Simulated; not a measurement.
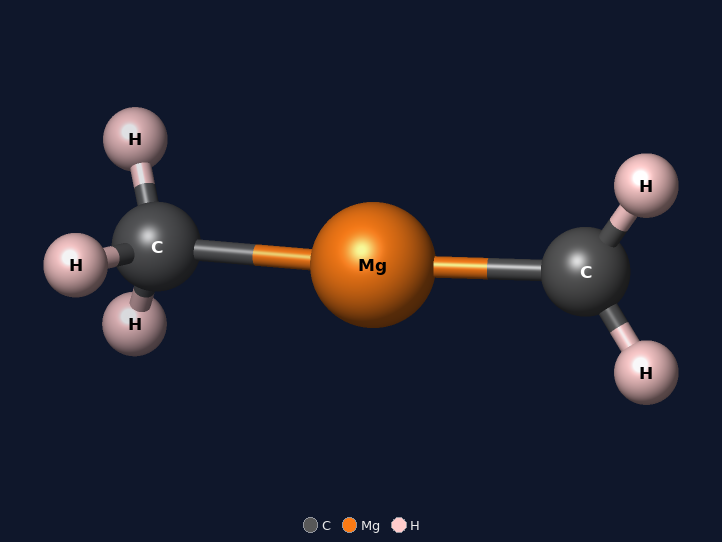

The species has charge −1 and is a spin singlet. Computed geometry: PBE0-D4/def2-TZVPD optimisation. No frequency run is at hand to confirm it as a minimum. Method: RKS B3LYP-D4/def2-TZVPPD.

Q: Give the dispersion correction at this level.

A: −17.7 kJ/mol.

Run time: a run of the B3LYP-D4/def2-TZVPPD calculation behind this (8 atoms in its input) took 5.5 s of wall time on 2 threads of Intel Xeon Platinum 8259CL. The host was shared, so the time is rough. The program was a development build.
